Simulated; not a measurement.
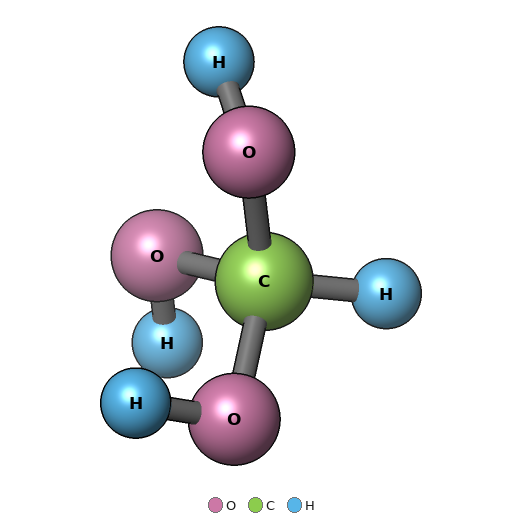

The picture shows the input geometry.

Input:

```yaml
crystal:
  periodic: [false, false, false]
  atoms:
    - {symbol: O, position_ang: [-1.182228, 0.363859, -0.625572]}
    - {symbol: C, position_ang: [-0.053771, 0.261791, 0.152838]}
    - {symbol: O, position_ang: [1.048995, 0.666317, -0.578669]}
    - {symbol: O, position_ang: [0.210723, -1.050676, 0.566778]}
    - {symbol: H, position_ang: [-0.982473, -0.065750, -1.466683]}
    - {symbol: H, position_ang: [-0.233199, 0.911903, 1.020161]}
    - {symbol: H, position_ang: [1.815838, 0.205996, -0.223955]}
    - {symbol: H, position_ang: [-0.531784, -1.350641, 1.099301]}
basis:
  gaussian: {orbitals: "6-31G*"}
hamiltonian: {xc: {name: revPBE}}
md: {timestep: 0.5 fs, n_steps: 20, ensemble: nvt_nose_hoover, temperature: 300, initial_velocities: maxwell_boltzmann, seed: 604}
```

It was started with:

```sh
dft run in.yaml --threads 2 --pin off --events-out ev --progress --plain --max-ram 4352MiB
```

Output (its end):

```
mean field -7240.29702291 eV, -266.0760079423 hartree, gradient 1.2e-5 eV, S^2 0.000000; 0 other end points of the search recorded, 0 dependent functions left out
the calculation of the forces begins
reference -7240.29704614 eV, -266.0760087960 hartree; 17, 17 occupied and 51, 51 virtual orbitals, 756 factors
md step    19: t =     9.50 fs  T =   249.8 K  F+E_penalty+E_count = -7240.29702291 eV  E_kin = 0.193743 eV  conserved = -7240.10359858 eV  (29 SCF iters)
these checks for a lower state are left out or cut short: starts, cluster_reference, orbital_swaps, neighbouring_geometries, increment
756 factors; their error is unknown
mean field -7240.31886009 eV, -266.0768104441 hartree, gradient 1.2e-5 eV, S^2 0.000000; 0 other end points of the search recorded, 0 dependent functions left out
the calculation of the forces begins
reference -7240.31888332 eV, -266.0768112975 hartree; 17, 17 occupied and 51, 51 virtual orbitals, 756 factors
756 factors; their error is unknown
mean field -7240.31886009 eV, -266.0768104441 hartree, gradient 1.2e-5 eV, S^2 0.000000; 1 other end points of the search recorded, 0 dependent functions left out
the calculation of the forces begins
reference -7240.31888332 eV, -266.0768112975 hartree; 17, 17 occupied and 51, 51 virtual orbitals, 756 factors
md step    20: t =    10.00 fs  T =   277.5 K  F+E_penalty+E_count = -7240.31886009 eV  E_kin = 0.215247 eV  conserved = -7240.10399100 eV  (26 SCF iters)
Total energy: -7240.31888332 eV, -266.0768112975 hartree
Atom 0 at    -1.200971     0.371805    -0.624609 Å, force     0.118726     0.130788     0.048604 eV/Å
Atom 1 at    -0.042178     0.238913     0.147329 Å, force     0.012327     0.897574     0.434786 eV/Å
Atom 2 at     1.064531     0.674749    -0.603137 Å, force    -0.301097     0.041884    -0.068064 eV/Å
Atom 3 at     0.202377    -1.076089     0.579651 Å, force     0.179063    -0.446820    -0.152575 eV/Å
Atom 4 at    -0.947214     0.006183    -1.493873 Å, force    -0.067899    -0.170448    -0.339152 eV/Å
Atom 5 at    -0.231456     0.850667     1.065559 Å, force     0.046834     0.267203    -0.312571 eV/Å
Atom 6 at     1.856612     0.470624    -0.071861 Å, force     0.169318    -0.125823     0.072371 eV/Å
Atom 7 at    -0.564310    -1.209951     1.163396 Å, force    -0.157272    -0.594358     0.316600 eV/Å
Dipole moment:     0.083400    -0.112448     0.235744 e Å
```

The run converged.

The run behind this (8 atoms in its input) took 17 s of wall time on 2 threads of Arm Neoverse V2. The host was shared with other jobs. The program was a development build.
